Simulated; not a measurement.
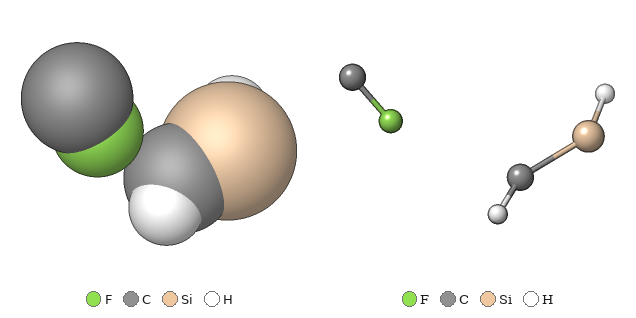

Both panels show the same species.

State: charge +1, singlet. The computed structure is the end point of a PBE-D4/def2-SVP optimisation. No frequency run is at hand to confirm it as a minimum.

Question: Which formula does it have?

Answer: C₂H₂FSi⁺, 6 atoms: 2 carbon, 2 hydrogen, 1 fluorine and 1 silicon. Judged by distances it falls into 2 fragments: CF, CH2Si.

Question: How many atoms are distinct by symmetry?

Answer: 6: 1 F, 1 C, 1 C, 1 Si, 1 H, 1 H.

Question: How many bonds of each kind are drawn?

Answer: 1 C–F, 1 C–H, 1 C–Si, 1 Si–H. Sticks follow a distance rule.

Question: What is the point group of this geometry?

Answer: C1.

The run behind this (6 atoms in its input) took 44 s of wall time on 2 threads of Arm Neoverse V2. The host was shared with other jobs. The program was a development build.
